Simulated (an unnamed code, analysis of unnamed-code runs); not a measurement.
# Preparing Li2O (Fm-3m) as a host crystal, part 2 of 2

Aim: the runs on the perfect crystal Li2O (Fm-3m) that a defect calculation needs first.

unnamed code; plane-wave PAW DFT, LDA; relaxation of the defect-free supercell from its symmetric sites (the session's first sound run).

So far: The structure; Defect free supercell relaxed from its symmetric sites.

### Step 3. Defect free supercell relaxed from displaced atoms

This step: plane-wave PAW DFT, LDA; relaxation of the defect-free supercell from random displacements, a test of the host's stability (unnamed code).

pristine.rattled/input.yaml, as its differences from pristine.symmetric/input.yaml of step 2:

```diff
@@ -57,6 +57,6 @@
   f_tol: 0.01
-  max_steps: 60
-  escape_saddle: false
+  max_steps: 120
+  random_displacement: { amplitude: 0.08, seed: 57 }
 checkpoint:
-  write: "../pristine.symmetric.run"
+  write: "../pristine.rattled.run"
   compress: false
```

Run with:

```bash
dft run input.yaml --threads 4 --pin off --max-ram 7536MiB --backend cpu --events-out ev --progress --plain --runs-dir out
```

Numbers of over 12 decimals in the logs are rounded to 6 here.

Log:

```text
[...]
Crystal: 135 atoms, lattice volume = 1020.998 Å³
Basis set: ecut = 420 eV, 19973 PW (Γ), exchange–correlation on 128×128×216 points (8 copies of the dense FFT grid, shifted against one another)
Bands: 405, of which v1, the nominal top of the filled ones, is band 270 counted from 1 (269 counted from 0)
Symmetry: 1 space group operations
k-points: 1
[...]
SCF iter   1: F=—  HF=-43283.540361 eV  |F-HF|=—  |Δ(HF+E_count)|=         —  Δρ=1.60e-2  dr2=2.20e0  ethr=1.77e-3  ⟨swp⟩=6.0  Hψ=1761  notcnv=0  defer=80
[...]
SCF iter   7: F=-43282.482765 eV  HF=-43282.482766 eV  |F-HF|=2.28e-7  |Δ(HF+E_count)|=   1.38e-6  Δρ=4.12e-6  dr2=3.30e-7  ethr=4.63e-10  ⟨swp⟩=3.0  Hψ=859  notcnv=0
SCF 1 converged in 7 iterations: F = -43282.482765 eV  dr2 = 3.30e-7
[...]
relax step   1: F+E_penalty+E_count = -43282.48276530 eV  Δ(F+E_penalty+E_count) = +0.000e0 eV  max|allowed force component| = 1.243e0 eV/Å  Δτ_max = 0.0000 Å  (7 SCF iters, dr2 threshold 2.50e-6 eV, accepted)
[... the SCF cycles and remarks between the steps are left out from here to the last step ...]
relax step   2: F+E_penalty+E_count = -43284.35173852 eV  Δ(F+E_penalty+E_count) = -1.869e0 eV  max|allowed force component| = 7.858e-1 eV/Å  Δτ_max = 0.0468 Å  (6 SCF iters, dr2 threshold 9.66e-5 eV, accepted)
relax step   3: F+E_penalty+E_count = -43285.85710040 eV  Δ(F+E_penalty+E_count) = -1.505e0 eV  max|allowed force component| = 2.300e-2 eV/Å  Δτ_max = 0.0729 Å  (6 SCF iters, dr2 threshold 3.86e-5 eV, accepted)
relax step   4: F+E_penalty+E_count = -43285.85710351 eV  Δ(F+E_penalty+E_count) = -3.108e-6 eV  max|allowed force component| = 2.301e-2 eV/Å  Δτ_max = 0.0000 Å  (6 SCF iters, accepted)
relax step   5: F+E_penalty+E_count = -43285.82444505 eV  Δ(F+E_penalty+E_count) = +3.266e-2 eV  max|allowed force component| = 5.772e-2 eV/Å  Δτ_max = 0.0110 Å  (6 SCF iters, rejected (line search))
SCF iter   1: F=—  HF=-43285.861469 eV  |F-HF|=—  |Δ(HF+E_count)|=         —  Δρ=1.20e-3  dr2=9.87e-3  ethr=1.84e-5  ⟨swp⟩=4.0  Hψ=672  notcnv=0  defer=126
[...]
SCF iter   6: F=-43285.858829 eV  HF=-43285.858829 eV  |F-HF|=1.85e-9  |Δ(HF+E_count)|=   6.02e-9  Δρ=6.01e-7  dr2=4.86e-9  ethr=1.23e-11  ⟨swp⟩=1.0  Hψ=850  notcnv=0
SCF 6 converged in 6 iterations: F = -43285.858829 eV  dr2 = 4.86e-9
relax step   6: F+E_penalty+E_count = -43285.85882856 eV  Δ(F+E_penalty+E_count) = -1.725e-3 eV  max|allowed force component| = 9.588e-3 eV/Å  Δτ_max = 0.0053 Å  (6 SCF iters, accepted)
SCF converged after 6 iterations
Free energy (F): -43285.858829 eV
[...]
Internal energy: -43285.858829 eV  (E = F + TS)
E sigma→0 (E₀):  -43285.858829 eV
Fermi energy:    6.004846 eV
[...]
--- Forces (eV/Å), atoms counted from 1 ---
  atom   1  Li    -0.00197913    -0.00580548    -0.00187395
  atom   2  Li    -0.00315030    -0.00463950     0.00003130
  atom   3  O      0.00129638     0.00222915    -0.00069053
  atom   4  Li    -0.00470338    -0.00003958    -0.00070228
  atom   5  Li     0.00139259     0.00527003    -0.00186523
  atom   6  O      0.00296045     0.00223933    -0.00089305
  atom   7  Li     0.00286147     0.00132418     0.00348567
  atom   8  Li     0.00402965    -0.00061610     0.00053341
  atom   9  O     -0.00363984    -0.00226915    -0.00039191
  atom  10  Li     0.00473571     0.00156900    -0.00006472
  atom  11  Li     0.00278000     0.00026374     0.00176946
  atom  12  O     -0.00153978    -0.00320145    -0.00013075
  atom  13  Li    -0.00096908     0.00049942     0.00040191
  atom  14  Li    -0.00291699     0.00103529     0.00215288
  atom  15  O     -0.00370011     0.00023667    -0.00026120
  atom  16  Li    -0.00137020    -0.00854421     0.00238423
  atom  17  Li    -0.00142738    -0.00415155     0.00136354
  atom  18  O      0.00606923     0.00232065     0.00001481
  atom  19  Li    -0.00111783     0.00282631    -0.00227438
  atom  20  Li    -0.00091910     0.00203541     0.00450786
  atom  21  O      0.00343380     0.00222574    -0.00303385
  atom  22  Li    -0.00039319    -0.00518701    -0.00112205
  atom  23  Li    -0.00225843    -0.00025988    -0.00108332
  atom  24  O      0.00230475    -0.00184737    -0.00319581
  atom  25  Li     0.00554500     0.00260640     0.00288282
  atom  26  Li     0.00030798     0.00626776    -0.00120739
  atom  27  O     -0.00322687    -0.00371992    -0.00003305
  atom  28  Li    -0.00539289     0.00239313     0.00172485
  atom  29  Li     0.00136754    -0.00126205     0.00165852
  atom  30  O     -0.00050838     0.00000691     0.00109581
  atom  31  Li     0.00167631    -0.00632772     0.00490277
  atom  32  Li    -0.00487516    -0.00958804     0.00058442
  atom  33  O      0.00268547     0.00289550    -0.00363071
  atom  34  Li     0.00193951     0.00255819     0.00141101
  atom  35  Li    -0.00076771     0.00280932     0.00200290
  atom  36  O      0.00166405     0.00233584    -0.00265666
  atom  37  Li    -0.00043199     0.00473026    -0.00311520
  atom  38  Li     0.00130448    -0.00457436    -0.00150103
  atom  39  O     -0.00097470    -0.00178596     0.00182713
  atom  40  Li    -0.00472174    -0.00335715    -0.00630706
  atom  41  Li     0.00081345     0.00527902    -0.00279226
  atom  42  O     -0.00084925    -0.00087540     0.00492731
  atom  43  Li    -0.00108393     0.00334790     0.00012052
  atom  44  Li     0.00522931     0.00340309    -0.00308458
  atom  45  O     -0.00340698    -0.00102720     0.00247757
  atom  46  Li     0.00164932    -0.00352833     0.00574525
  atom  47  Li    -0.00628561    -0.00251460     0.00521174
  atom  48  O      0.00273112     0.00291614    -0.00401161
  atom  49  Li    -0.00464656     0.00056625     0.00058568
  atom  50  Li    -0.00538719     0.00127941     0.00110089
  atom  51  O      0.00334204     0.00302560    -0.00524988
  atom  52  Li     0.00487639     0.00047931    -0.00539856
  atom  53  Li     0.00361040    -0.00119895    -0.00372229
  atom  54  O     -0.00036811    -0.00131018     0.00150364
  atom  55  Li     0.00118738    -0.00578040    -0.00243191
  atom  56  Li     0.00166750     0.00321854    -0.00645398
  atom  57  O     -0.00419830    -0.00129904     0.00111385
  atom  58  Li     0.00147260     0.00450734     0.00202256
  atom  59  Li    -0.00157188    -0.00128672     0.00129074
  atom  60  O     -0.00010327     0.00123680     0.00035295
  atom  61  Li    -0.00297496    -0.00100596     0.00370787
  atom  62  Li    -0.00010631     0.00074809    -0.00408842
  atom  63  O      0.00412834    -0.00163960    -0.00037021
  atom  64  Li     0.00139030    -0.00361366     0.00078187
  atom  65  Li     0.00109479    -0.00213916     0.00278242
  atom  66  O      0.00357759     0.00073963    -0.00107833
  atom  67  Li    -0.00084986     0.00326939    -0.00135829
  atom  68  Li    -0.00295448     0.00600515     0.00151418
  atom  69  O      0.00100179    -0.00215417    -0.00050798
  atom  70  Li     0.00108164     0.00154858    -0.00082289
  atom  71  Li     0.00533303    -0.00239346    -0.00386240
  atom  72  O     -0.00202878    -0.00318833     0.00391038
  atom  73  Li     0.00233972    -0.00198466    -0.00311125
  atom  74  Li    -0.00261377     0.00361625    -0.00156977
  atom  75  O     -0.00369803     0.00116924     0.00312126
  atom  76  Li    -0.00324937    -0.00179237     0.00006635
  atom  77  Li     0.00320835     0.00105258     0.00126532
  atom  78  O      0.00260657     0.00449311     0.00048936
  atom  79  Li     0.00428323     0.00234153    -0.00051945
  atom  80  Li    -0.00041948    -0.00224878    -0.00403975
  atom  81  O      0.00244994     0.00362152    -0.00110295
  atom  82  Li     0.00171444    -0.00238452     0.00594090
  atom  83  Li    -0.00032882     0.00463348    -0.00392818
  atom  84  O     -0.00106790     0.00044774     0.00215457
  atom  85  Li    -0.00125977     0.00255173     0.00377800
  atom  86  Li    -0.00345611     0.00285722     0.00414320
  atom  87  O     -0.00195735    -0.00492721     0.00344892
  atom  88  Li    -0.00468454    -0.00031065    -0.00127668
  atom  89  Li     0.00144572    -0.00333356     0.00286712
  atom  90  O      0.00053353     0.00001582     0.00128759
  atom  91  Li    -0.00429846     0.00386141     0.00312138
  atom  92  Li     0.00043389     0.00489934     0.00061777
  atom  93  O      0.00136756    -0.00000301    -0.00394643
  atom  94  Li    -0.00258429    -0.00226547     0.00824211
  atom  95  Li    -0.00503294    -0.00284203     0.00075413
  atom  96  O      0.00130728     0.00195053    -0.00559897
  atom  97  Li     0.00236707     0.00070995    -0.00100241
  atom  98  Li     0.00470520     0.00470058     0.00484753
  atom  99  O     -0.00141131     0.00152161     0.00176871
  atom 100  Li     0.00422189     0.00212155    -0.00248601
  atom 101  Li    -0.00222484     0.00212831    -0.00019304
  atom 102  O     -0.00135055    -0.00492711    -0.00008860
  atom 103  Li    -0.00346975    -0.00404365    -0.00006095
  atom 104  Li     0.00082843    -0.00495118    -0.00035454
  atom 105  O      0.00203637     0.00183007    -0.00148657
  atom 106  Li    -0.00122722     0.00272357    -0.00061177
  atom 107  Li    -0.00450790     0.00321645     0.00136468
  atom 108  O      0.00334181    -0.00075803     0.00064242
  atom 109  Li    -0.00015239    -0.00245320     0.00260052
  atom 110  Li     0.00279089    -0.00172512     0.00135870
  atom 111  O      0.00404164    -0.00031255    -0.00455544
  atom 112  Li     0.00053208     0.00393641    -0.00330921
  atom 113  Li    -0.00254290    -0.00092150    -0.00226735
  atom 114  O     -0.00120393    -0.00194307     0.00014944
  atom 115  Li    -0.00262938    -0.00279782    -0.00415065
  atom 116  Li     0.00260201     0.00290161    -0.00204604
  atom 117  O      0.00012829    -0.00241699     0.00569178
  atom 118  Li    -0.00044854     0.00100952    -0.00084526
  atom 119  Li     0.00226642    -0.00039239    -0.00030113
  atom 120  O      0.00020744    -0.00197376    -0.00029860
  atom 121  Li    -0.00245769     0.00363672    -0.00157022
  atom 122  Li    -0.00021862     0.00212749     0.00220900
  atom 123  O      0.00224430    -0.00084693    -0.00000500
  atom 124  Li     0.00593442    -0.00711496    -0.00467617
  atom 125  Li     0.00126542    -0.00151577     0.00093348
  atom 126  O     -0.00092111     0.00150155    -0.00237759
  atom 127  Li    -0.00254324     0.00714907    -0.00087403
  atom 128  Li     0.00145350     0.00458655    -0.00322743
  atom 129  O     -0.00224297    -0.00096563     0.00105549
  atom 130  Li     0.00150308    -0.00046762     0.00121895
  atom 131  Li    -0.00128638    -0.00278797    -0.00227306
  atom 132  O     -0.00159003    -0.00357152     0.00264298
  atom 133  Li     0.00189887    -0.00788245     0.00414630
  atom 134  Li    -0.00354791     0.00033414    -0.00113121
  atom 135  O     -0.00017492     0.00309808     0.00074091
  max |Σ_I F_I| component: 1.37e-6 eV/Å
--- Relaxed structure (6 steps of the walk, 5 accepted, 0 SCFs on fresh bases) ---
  F+E_penalty+E_count = -43285.85882856 eV   max|allowed force component| = 9.588e-3 eV/Å
  atoms:
    - { symbol: Li, position: [0.250144, 0.250341, 0.149753] }
    - { symbol: Li, position: [0.083655, 0.083700, 0.049483] }
    - { symbol: O, position: [8.04141417007727e-5, 0.000345, -0.000406] }
    - { symbol: Li, position: [0.249845, 0.250390, 0.349823] }
    - { symbol: Li, position: [0.083485, 0.084049, 0.249198] }
    - { symbol: O, position: [0.000116, 0.000338, 0.199552] }
    - { symbol: Li, position: [0.249933, 0.250106, 0.549772] }
    - { symbol: Li, position: [0.083630, 0.083659, 0.449349] }
    - { symbol: O, position: [8.278457985696691e-5, 0.000338, 0.399570] }
    - { symbol: Li, position: [0.249970, 0.250232, 0.749661] }
    - { symbol: Li, position: [0.083528, 0.083613, 0.649445] }
    - { symbol: O, position: [9.495131107661392e-5, 0.000367, 0.599557] }
    - { symbol: Li, position: [0.250014, 0.250274, 0.949735] }
    - { symbol: Li, position: [0.083233, 0.083927, 0.849473] }
    - { symbol: O, position: [0.000103, 0.000358, 0.799584] }
    - { symbol: Li, position: [0.250155, 0.583259, 0.149902] }
    - { symbol: Li, position: [0.083544, 0.416977, 0.049467] }
    - { symbol: O, position: [7.838456445508069e-5, 0.333651, -0.000438] }
    - { symbol: Li, position: [0.249959, 0.583792, 0.349614] }
    - { symbol: Li, position: [0.083284, 0.417042, 0.249450] }
    - { symbol: O, position: [7.59529789769453e-5, 0.333697, 0.199541] }
    - { symbol: Li, position: [0.250156, 0.583462, 0.549887] }
    - { symbol: Li, position: [0.083515, 0.417205, 0.449455] }
    - { symbol: O, position: [0.000125, 0.333655, 0.399577] }
    - { symbol: Li, position: [0.249884, 0.583405, 0.749665] }
    - { symbol: Li, position: [0.083394, 0.417300, 0.649308] }
    - { symbol: O, position: [9.721381265961893e-5, 0.333712, 0.599556] }
    - { symbol: Li, position: [0.249704, 0.583713, 0.949813] }
    - { symbol: Li, position: [0.083511, 0.416950, 0.849438] }
    - { symbol: O, position: [5.718918044606003e-5, 0.333703, 0.799564] }
    - { symbol: Li, position: [0.250124, 0.916580, 0.149840] }
    - { symbol: Li, position: [0.083678, 0.750319, 0.049619] }
    - { symbol: O, position: [0.000115, 0.667006, -0.000447] }
    - { symbol: Li, position: [0.249883, 0.916965, 0.349642] }
    - { symbol: Li, position: [0.083352, 0.750474, 0.249319] }
    - { symbol: O, position: [8.393462967348775e-5, 0.667000, 0.199579] }
    - { symbol: Li, position: [0.250015, 0.917065, 0.549658] }
    - { symbol: Li, position: [0.083699, 0.750268, 0.449532] }
    - { symbol: O, position: [0.000110, 0.667016, 0.399571] }
    - { symbol: Li, position: [0.250076, 0.917160, 0.749793] }
    - { symbol: Li, position: [0.083411, 0.750682, 0.649273] }
    - { symbol: O, position: [4.102560734065008e-5, 0.667043, 0.599593] }
    - { symbol: Li, position: [0.249891, 0.917046, 0.949674] }
    - { symbol: Li, position: [0.083677, 0.750493, 0.849197] }
    - { symbol: O, position: [1.8267837515018037e-5, 0.667046, 0.799576] }
    - { symbol: Li, position: [0.583415, 0.250014, 0.149774] }
    - { symbol: Li, position: [0.416661, 0.083759, 0.049555] }
    - { symbol: O, position: [0.333439, 0.000354, -0.000444] }
    - { symbol: Li, position: [0.583196, 0.250439, 0.349804] }
    - { symbol: Li, position: [0.416672, 0.083890, 0.249487] }
    - { symbol: O, position: [0.333462, 0.000391, 0.199535] }
    - { symbol: Li, position: [0.583573, 0.250262, 0.549549] }
    - { symbol: Li, position: [0.417068, 0.083718, 0.449327] }
    - { symbol: O, position: [0.333414, 0.000361, 0.399554] }
    - { symbol: Li, position: [0.583512, 0.250124, 0.749866] }
    - { symbol: Li, position: [0.417001, 0.083973, 0.649233] }
    - { symbol: O, position: [0.333384, 0.000363, 0.599593] }
    - { symbol: Li, position: [0.583163, 0.250304, 0.949645] }
    - { symbol: Li, position: [0.416784, 0.083838, 0.849406] }
    - { symbol: O, position: [0.333376, 0.000397, 0.799561] }
    - { symbol: Li, position: [0.583191, 0.583576, 0.149824] }
    - { symbol: Li, position: [0.416992, 0.417211, 0.049284] }
    - { symbol: O, position: [0.333431, 0.333669, -0.000432] }
    - { symbol: Li, position: [0.583408, 0.583417, 0.349813] }
    - { symbol: Li, position: [0.416945, 0.416902, 0.249448] }
    - { symbol: O, position: [0.333454, 0.333631, 0.199586] }
    - { symbol: Li, position: [0.583176, 0.583804, 0.549726] }
    - { symbol: Li, position: [0.416528, 0.417273, 0.449442] }
    - { symbol: O, position: [0.333433, 0.333690, 0.399576] }
    - { symbol: Li, position: [0.583363, 0.583594, 0.749680] }
    - { symbol: Li, position: [0.417210, 0.416812, 0.649387] }
    - { symbol: O, position: [0.333442, 0.333656, 0.599567] }
    - { symbol: Li, position: [0.583526, 0.583551, 0.949629] }
    - { symbol: Li, position: [0.416677, 0.417360, 0.849344] }
    - { symbol: O, position: [0.333372, 0.333667, 0.799587] }
    - { symbol: Li, position: [0.583385, 0.917023, 0.149766] }
    - { symbol: Li, position: [0.416870, 0.750381, 0.049297] }
    - { symbol: O, position: [0.333420, 0.666983, -0.000440] }
    - { symbol: Li, position: [0.583375, 0.916912, 0.349617] }
    - { symbol: Li, position: [0.417072, 0.750456, 0.249392] }
    - { symbol: O, position: [0.333443, 0.666967, 0.199554] }
    - { symbol: Li, position: [0.583219, 0.916572, 0.549917] }
    - { symbol: Li, position: [0.416772, 0.750622, 0.449300] }
    - { symbol: O, position: [0.333405, 0.667036, 0.399578] }
    - { symbol: Li, position: [0.583106, 0.916934, 0.749795] }
    - { symbol: Li, position: [0.416460, 0.750452, 0.649561] }
    - { symbol: O, position: [0.333395, 0.666987, 0.599595] }
    - { symbol: Li, position: [0.583190, 0.917125, 0.949781] }
    - { symbol: Li, position: [0.416840, 0.750240, 0.849472] }
    - { symbol: O, position: [0.333354, 0.667023, 0.799567] }
    - { symbol: Li, position: [0.916425, 0.250378, 0.149699] }
    - { symbol: Li, position: [0.750111, 0.083916, 0.049221] }
    - { symbol: O, position: [0.666788, 0.000338, -0.000429] }
    - { symbol: Li, position: [0.916456, 0.250035, 0.349934] }
    - { symbol: Li, position: [0.750160, 0.083769, 0.249560] }
    - { symbol: O, position: [0.666774, 0.000418, 0.199538] }
    - { symbol: Li, position: [0.916783, 0.250149, 0.549710] }
    - { symbol: Li, position: [0.750013, 0.083522, 0.449363] }
    - { symbol: O, position: [0.666739, 0.000315, 0.399573] }
    - { symbol: Li, position: [0.916741, 0.250300, 0.749607] }
    - { symbol: Li, position: [0.750034, 0.083844, 0.649446] }
    - { symbol: O, position: [0.666756, 0.000316, 0.599577] }
    - { symbol: Li, position: [0.916639, 0.250244, 0.949872] }
    - { symbol: Li, position: [0.750462, 0.083596, 0.849483] }
    - { symbol: O, position: [0.666750, 0.000372, 0.799572] }
    - { symbol: Li, position: [0.916609, 0.583713, 0.149646] }
    - { symbol: Li, position: [0.749968, 0.417279, 0.049408] }
    - { symbol: O, position: [0.666775, 0.333655, -0.000461] }
    - { symbol: Li, position: [0.916709, 0.583474, 0.349801] }
    - { symbol: Li, position: [0.750295, 0.417047, 0.249389] }
    - { symbol: O, position: [0.666780, 0.333679, 0.199574] }
    - { symbol: Li, position: [0.916508, 0.583809, 0.549680] }
    - { symbol: Li, position: [0.750214, 0.417187, 0.449456] }
    - { symbol: O, position: [0.666742, 0.333651, 0.399595] }
    - { symbol: Li, position: [0.916709, 0.583643, 0.749807] }
    - { symbol: Li, position: [0.750203, 0.417155, 0.649292] }
    - { symbol: O, position: [0.666796, 0.333613, 0.599577] }
    - { symbol: Li, position: [0.916715, 0.583612, 0.949711] }
    - { symbol: Li, position: [0.750306, 0.416987, 0.849345] }
    - { symbol: O, position: [0.666800, 0.333671, 0.799542] }
    - { symbol: Li, position: [0.916426, 0.917242, 0.149674] }
    - { symbol: Li, position: [0.750029, 0.750463, 0.049391] }
    - { symbol: O, position: [0.666728, 0.667015, -0.000427] }
    - { symbol: Li, position: [0.917135, 0.916704, 0.349695] }
    - { symbol: Li, position: [0.750291, 0.750339, 0.249398] }
    - { symbol: O, position: [0.666757, 0.667042, 0.199579] }
    - { symbol: Li, position: [0.916420, 0.917181, 0.549676] }
    - { symbol: Li, position: [0.750160, 0.750631, 0.449272] }
    - { symbol: O, position: [0.666747, 0.667033, 0.399574] }
    - { symbol: Li, position: [0.916598, 0.916902, 0.749746] }
    - { symbol: Li, position: [0.750255, 0.750423, 0.649480] }
    - { symbol: O, position: [0.666695, 0.667010, 0.599593] }
    - { symbol: Li, position: [0.916924, 0.916474, 0.949892] }
    - { symbol: Li, position: [0.750056, 0.750616, 0.849431] }
    - { symbol: O, position: [0.666705, 0.667044, 0.799568] }
```

Wall time 23 s (4 threads of Intel Xeon 6975P-C (Granite Rapids), shared host); peak memory 1.4 GiB.

Step by step:

```csv
step,energy less that of the first step (eV),largest force component (eV/Å)
1,0.0000,1.2431
2,-1.8690,0.7858
3,-3.3743,0.0230
4,-3.3743,0.0230
5,-3.3417,0.0577
6,-3.3761,0.0096
```

Relaxation step 5 was tried and not accepted.

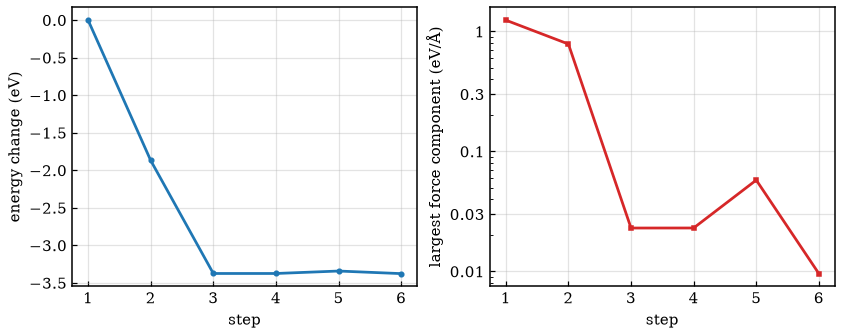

Energy and largest force along the relaxation.

The relaxation ends 25 meV an atom lower than the displaced start, with a largest force component of 0.0096 eV/Å.

### Step 4. Outcome

```
supercell relaxed in its symmetry less the displaced and relaxed one : 0.000 eV
```

The energy fell by 3.376 eV from the randomly displaced start; against the sites as typed, Li133 ends farthest off, by 0.01 Å, once the mean shift is taken out. The displaced cell ends within 0.01 eV of the symmetric one relaxed in its symmetry, so no lower structure shows in this supercell. All at zero temperature.

[Logs are printed without paths, hosts, clocks, repeated set-up lines and the standing remarks that a program may print on its own settings, such as how far it seeks lower states.]

[Hosts, paths, dates, database ids (printed as entryN), source tags and the programs' standing remarks are cut or masked in the printed files.]

[Runs of the host that timed out are not shown.]

[For some hosts the program warned that the k-mesh of the response run may be too coarse for force constants and the static dielectric constant; such warnings are not always shown.]
